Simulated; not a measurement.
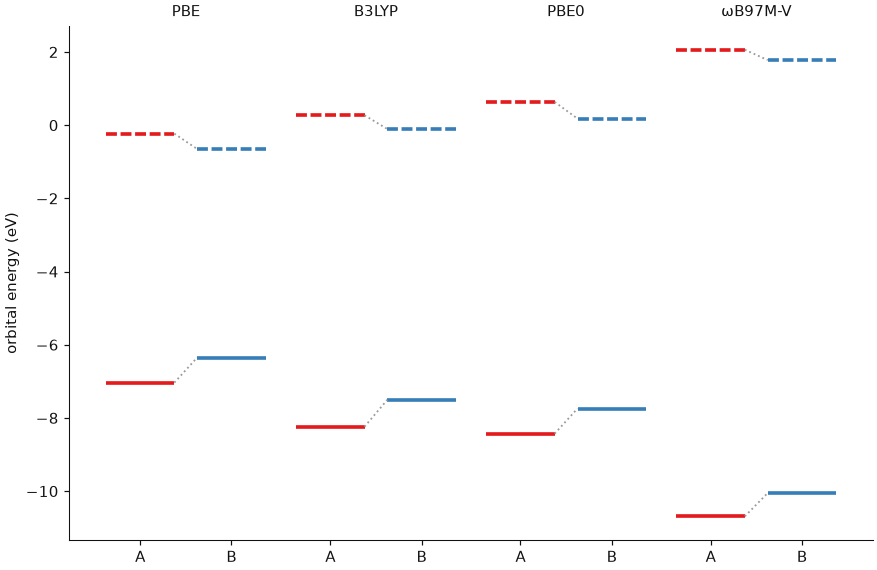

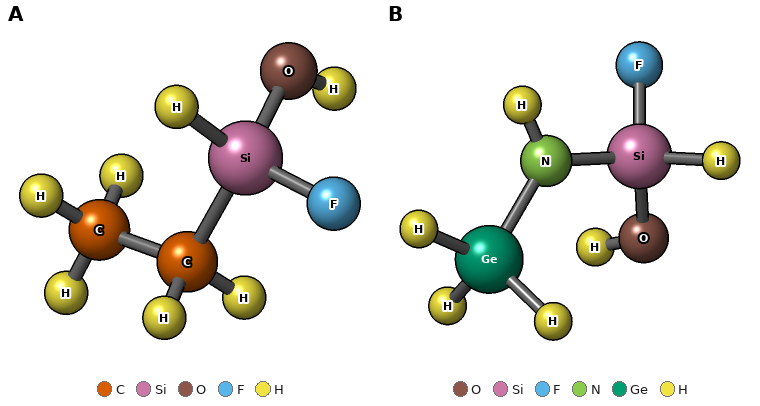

One change: A, C₂H₇FOSi (SMILES CC[Si@H](O)F), becomes B, GeSiNH₆OF (SMILES O[Si@@H](F)[NH][GeH3]). C₂H₅ on Si is replaced by GeNH₄ (bound through N). HOMO (solid) and LUMO (dashed) computed in def2-TZVPP at PBE0-D4/def2-TZVP geometries, both minima by their frequencies, gas phase. Empty levels above zero depend strongly on the basis.

What does the change do to HOMO and LUMO?

PBE: the HOMO rises by 0.69 eV, the LUMO falls by 0.42 eV, and the separation goes from 6.80 to 5.70 eV. B3LYP: the HOMO rises by 0.74 eV, the LUMO falls by 0.38 eV, and the separation goes from 8.51 to 7.40 eV. PBE0: the HOMO rises by 0.69 eV, the LUMO falls by 0.46 eV, and the separation goes from 9.06 to 7.92 eV. ωB97M-V: the HOMO rises by 0.64 eV, the LUMO falls by 0.28 eV, and the separation goes from 12.75 to 11.83 eV.

Do the functionals agree on the effect?

They agree on the direction for both levels; the HOMO shift lies between 0.64 and 0.74 eV and the LUMO shift between −0.46 and −0.28 eV, while the separations themselves differ by up to 6.1 eV between functionals.

Note: one conformer of each flexible molecule.
